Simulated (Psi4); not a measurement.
# Run report: GeH$_{3}$S, energy and gradient calculation

The run: energy and gradient calculation of GeH$_{3}$S, multiplicity 2. Method and program: HF/def2-SVP, UHF (Psi4 1.11).

The geometry comes from this level: PBE0-D4/def2-TZVP.

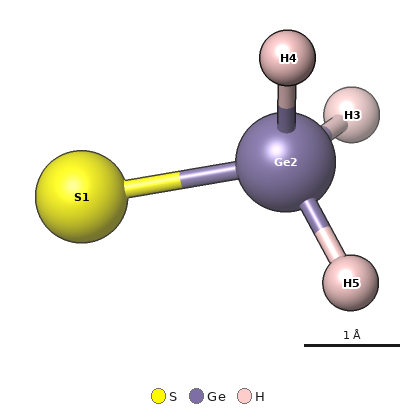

*The structure (ball-and-stick view, seen at a tilt; atoms are numbered from 1 in the order of the input). Sticks mark near contacts.*

The input (run.py)
```python
import psi4

psi4.set_memory('1600 MB')
psi4.set_num_threads(1)
psi4.core.set_output_file('run.log', False)

molecule = psi4.geometry("""
0 2
S      1.402000    -0.324400     1.480500
Ge    -0.107800     0.003300    -0.099700
H     -1.018500     1.187500     0.257300
H      0.717800     0.325900    -1.356400
H     -0.943600    -1.265900    -0.323200
symmetry c1
""")

options = {'basis': 'def2-SVP', 'reference': 'uhf', 'puream': True, 'e_convergence': 1e-09, 'd_convergence': 1e-08, 'scf_type': 'pk', 'maxiter': 200}
psi4.set_options(options)

energy_value, wavefunction = psi4.gradient('hf', return_wfn=True)
print('gradient / Eh bohr^-1')
print(energy_value.np.round(6))
print(f'energy = {wavefunction.energy():.10f} Eh')
```

Hardware: 1 thread of Intel Xeon (Granite Rapids), 64 GiB of memory available, shared host.

Run as:
```bash
python run.py
```

Log
```
gradient() will perform analytic gradient computation.

   => Loading Basis Set <=

    Name: DEF2-SVP
    Role: ORBITAL
    Keyword: BASIS

         ---------------------------------------------------------
                                   SCF
                              UHF Reference
                        1 Threads,   1525 MiB Core
         ---------------------------------------------------------

  ==> Geometry <==

    Molecular point group: c1
    Full point group: C1

    Geometry (in Angstrom), charge = 0, multiplicity = 2:

       Center              X                  Y                   Z               Mass
    ------------   -----------------  -----------------  -----------------  -----------------
         S            1.075125459358    -0.233703521615     1.126731735760    31.972071174400
         GE          -0.434674540642     0.093996478385    -0.453468264240    73.921177761000
         H           -1.345374540642     1.278196478385    -0.096468264240     1.007825032230
         H            0.390925459358     0.416596478385    -1.710168264240     1.007825032230
         H           -1.270474540642    -1.175203521615    -0.676968264240     1.007825032230

  Running in c1 symmetry.

  Rotational constants: A =      2.63482  B =      0.14514  C =      0.14513 [cm^-1]
  Rotational constants: A =  78989.95737  B =   4351.31830  C =   4350.81149 [MHz]
  Nuclear repulsion =  164.574407384303015

  Charge       = 0
  Multiplicity = 2
  Electrons    = 51
  Nalpha       = 26
  Nbeta        = 25

  ==> Algorithm <==

  SCF Algorithm Type is PK.
  DIIS enabled.
  MOM disabled.
  Fractional occupation disabled.
  Guess Type is SAD.
  Energy threshold   = 1.00e-09
  Density threshold  = 1.00e-08
  Integral threshold = 1.00e-12

  ==> Primary Basis <==

  Basis Set: DEF2-SVP
    Blend: DEF2-SVP
    Number of shells: 29
    Number of basis functions: 65
    Number of Cartesian functions: 69
    Spherical Harmonics?: true
    Max angular momentum: 2

  ==> Integral Setup <==

  Using in-core PK algorithm.
   Calculation information:
      Number of atoms:                   5
      Number of AO shells:              29
      Number of primitives:             63
      Number of atomic orbitals:        69
      Number of basis functions:        65

      Integral cutoff                 1.00e-12
      Number of threads:                 1

  Performing in-core PK
  Using 4603170 doubles for integral storage.
  We computed 88908 shell quartets total.
  Whereas there are 94830 unique shell quartets.

  ==> DiskJK: Disk-Based J/K Matrices <==

    J tasked:                  Yes
    K tasked:                  Yes
    wK tasked:                  No
    Memory [MiB]:             1144
    Schwarz Cutoff:          1E-12

  Minimum eigenvalue in the overlap matrix is 1.2086651746E-02.
  Reciprocal condition number of the overlap matrix is 3.0637835058E-03.
    Using symmetric orthogonalization.

  ==> Pre-Iterations <==

  SCF Guess: Superposition of Atomic Densities via on-the-fly atomic UHF (no occupation information).

   -------------------------
    Irrep   Nso     Nmo
   -------------------------
     A         65      65
   -------------------------
    Total      65      65
   -------------------------

  ==> Iterations <==

                        Total Energy        Delta E     RMS |[F,P]|

   @UHF iter SAD: -2469.93339483586260   -2.46993e+03   0.00000e+00
   @UHF iter   1: -2473.13537424378546   -3.20198e+00   3.22266e-02 ADIIS/DIIS
   @UHF iter   2: -2473.72586295428619   -5.90489e-01   2.67735e-02 ADIIS/DIIS
   @UHF iter   3: -2474.23958137473483   -5.13718e-01   2.06416e-03 ADIIS/DIIS
   @UHF iter   4: -2474.24545633832031   -5.87496e-03   2.68849e-04 ADIIS/DIIS
   @UHF iter   5: -2474.24586208564824   -4.05747e-04   7.44891e-05 DIIS
   @UHF iter   6: -2474.24590400234638   -4.19167e-05   2.53098e-05 DIIS
   @UHF iter   7: -2474.24590988109867   -5.87875e-06   9.44995e-06 DIIS
   @UHF iter   8: -2474.24591081077915   -9.29680e-07   3.92506e-06 DIIS
   @UHF iter   9: -2474.24591099638883   -1.85610e-07   1.51838e-06 DIIS
   @UHF iter  10: -2474.24591102696058   -3.05718e-08   4.77259e-07 DIIS
   @UHF iter  11: -2474.24591103014836   -3.18778e-09   1.87004e-07 DIIS
   @UHF iter  12: -2474.24591103075682   -6.08452e-10   1.17198e-07 DIIS
   @UHF iter  13: -2474.24591103115426   -3.97449e-10   5.78599e-08 DIIS
   @UHF iter  14: -2474.24591103126340   -1.09139e-10   1.35997e-08 DIIS
   @UHF iter  15: -2474.24591103126613   -2.72848e-12   5.06085e-09 DIIS
  Energy and wave function converged.

  ==> Post-Iterations <==

   @Spin Contamination Metric:   8.307717767E-03
   @S^2 Expected:                7.500000000E-01
   @S^2 Observed:                7.583077178E-01
   @S   Expected:                5.000000000E-01
   @S   Observed:                5.000000000E-01

    Orbital Energies [Eh]
    ---------------------

    Alpha Occupied:

       1A   -405.222339     2A    -91.932422     3A    -52.150116
       4A    -46.251627     5A    -46.250976     6A    -46.250807
       7A     -8.968431     8A     -7.207371     9A     -6.669410
      10A     -6.651973    11A     -6.649184    12A     -5.186847
      13A     -5.184763    14A     -5.184256    15A     -1.660996
      16A     -1.659717    17A     -1.659200    18A     -1.655066
      19A     -1.654893    20A     -0.964024    21A     -0.720303
      22A     -0.514210    23A     -0.498816    24A     -0.452837
      25A     -0.438304    26A     -0.385418

    Alpha Virtual:

      27A      0.133908    28A      0.172880    29A      0.183249
      30A      0.189905    31A      0.308539    32A      0.423567
      33A      0.427110    34A      0.439437    35A      0.492651
      36A      0.504593    37A      0.628113    38A      0.628344
      39A      0.632619    40A      0.664292    41A      0.835368
      42A      0.866145    43A      0.869349    44A      0.884220
      45A      0.922662    46A      1.026482    47A      1.057127
      48A      1.097445    49A      1.113944    50A      1.127278
      51A      1.396539    52A      1.611754    53A      1.758760
      54A      1.772067    55A      1.877229    56A      2.002418
      57A      2.010778    58A      2.148548    59A      2.175444
      60A      2.178687    61A      2.787884    62A      2.799486
      63A      2.958674    64A      3.059187    65A      3.064283

    Beta Occupied:

       1A   -405.222550     2A    -91.923767     3A    -52.150081
       4A    -46.251656     5A    -46.250917     6A    -46.250808
       7A     -8.959218     8A     -7.207629     9A     -6.646814
      10A     -6.644424    11A     -6.631297    12A     -5.187287
      13A     -5.184776    14A     -5.184306    15A     -1.661153
      16A     -1.659339    17A     -1.658387    18A     -1.655124
      19A     -1.654814    20A     -0.876464    21A     -0.704740
      22A     -0.496231    23A     -0.489528    24A     -0.435338
      25A     -0.363767

    Beta Virtual:

      26A      0.010384    27A      0.140773    28A      0.183461
      29A      0.189543    30A      0.195146    31A      0.313055
      32A      0.424295    33A      0.427001    34A      0.449318
      35A      0.504690    36A      0.515639    37A      0.628202
      38A      0.631617    39A      0.649510    40A      0.670102
      41A      0.855009    42A      0.925039    43A      0.942868
      44A      0.955731    45A      0.973889    46A      1.064272
      47A      1.087301    48A      1.109429    49A      1.127452
      50A      1.131908    51A      1.411692    52A      1.613769
      53A      1.762144    54A      1.773504    55A      1.879163
      56A      2.004540    57A      2.012531    58A      2.150138
      59A      2.177330    60A      2.179059    61A      2.787209
      62A      2.799613    63A      2.958014    64A      3.059719
      65A      3.063944

    Final Occupation by Irrep:
              A
    DOCC [    25 ]
    SOCC [     1 ]
    NA   [    26 ]
    NB   [    25 ]

  @UHF Final Energy: -2474.24591103126613

   => Energetics <=

    Nuclear Repulsion Energy =            164.5744073843030151
    One-Electron Energy =               -3774.2659163773678301
    Two-Electron Energy =                1135.4455979617982848
    Total Energy =                      -2474.2459110312665871

  UHF NO Occupations:
  HONO-2 :   24  A 1.9996156
  HONO-1 :   25  A 1.9965671
  HONO-0 :   26  A 1.0000000
  LUNO+0 :   27  A 0.0034329
  LUNO+1 :   28  A 0.0003844
  LUNO+2 :   29  A 0.0002421
  LUNO+3 :   30  A 0.0000872

Computation Completed

Properties will be evaluated at   0.000000,   0.000000,   0.000000 [a0]

Properties computed using the SCF density matrix

 Multipole Moments:

 ------------------------------------------------------------------------------------
     Multipole            Electronic (a.u.)      Nuclear  (a.u.)        Total (a.u.)
 ------------------------------------------------------------------------------------

 L = 1.  Multiply by 2.5417464519 to convert [e a0] to [Debye]
 Dipole X            :         -2.4277853            2.0172797           -0.4105056
 Dipole Y            :          0.4808340           -0.4002054            0.0806285
 Dipole Z            :         -2.3460931            1.9523111           -0.3937821
 Magnitude           :                                                    0.5745260

 ------------------------------------------------------------------------------------

	total time  =          1 seconds =       0.02 minutes

         ------------------------------------------------------------
                                   SCF GRAD
         ------------------------------------------------------------

  ==> Geometry <==

    Molecular point group: c1
    Full point group: C1

    Geometry (in Angstrom), charge = 0, multiplicity = 2:

       Center              X                  Y                   Z               Mass
    ------------   -----------------  -----------------  -----------------  -----------------
         S            1.075125459358    -0.233703521615     1.126731735760    31.972071174400
         GE          -0.434674540642     0.093996478385    -0.453468264240    73.921177761000
         H           -1.345374540642     1.278196478385    -0.096468264240     1.007825032230
         H            0.390925459358     0.416596478385    -1.710168264240     1.007825032230
         H           -1.270474540642    -1.175203521615    -0.676968264240     1.007825032230

  Nuclear repulsion =  164.574407384303015

  ==> Basis Set <==

  Basis Set: DEF2-SVP
    Blend: DEF2-SVP
    Number of shells: 29
    Number of basis functions: 65
    Number of Cartesian functions: 69
    Spherical Harmonics?: true
    Max angular momentum: 2

  ==> DirectJKGrad: Integral-Direct SCF Gradients <==

    Gradient:                    1
    J tasked:                  Yes
    K tasked:                  Yes
    wK tasked:                  No
    Integrals threads:           1
    Schwarz Cutoff:          1E-12

  -Total Gradient:
     Atom            X                  Y                   Z
    ------   -----------------  -----------------  -----------------
       1       -0.005583542553     0.001443580793    -0.006815956151
       2        0.005414041256    -0.001817994177     0.008457208858
       3       -0.000826628056     0.001929592851     0.000290340249
       4        0.001722744849     0.000365117277    -0.001312215271
       5       -0.000726615501    -0.001920296731    -0.000619377668

	total time  =          1 seconds =       0.02 minutes
```

Standard output
```
gradient / Eh bohr^-1
[[-0.005584  0.001444 -0.006816]
 [ 0.005414 -0.001818  0.008457]
 [-0.000827  0.00193   0.00029 ]
 [ 0.001723  0.000365 -0.001312]
 [-0.000727 -0.00192  -0.000619]]
energy = -2474.2459110313 Eh
```

Key numbers

- outcome: converged
- total energy: −2474.245911 hartree
- basis functions: 65
- largest force: 0.525 eV/Å
- ⟨S²⟩: 0.758
- dipole moment: 1.46 D
- wall time: 3.3 s
- peak memory: 0.24 GiB
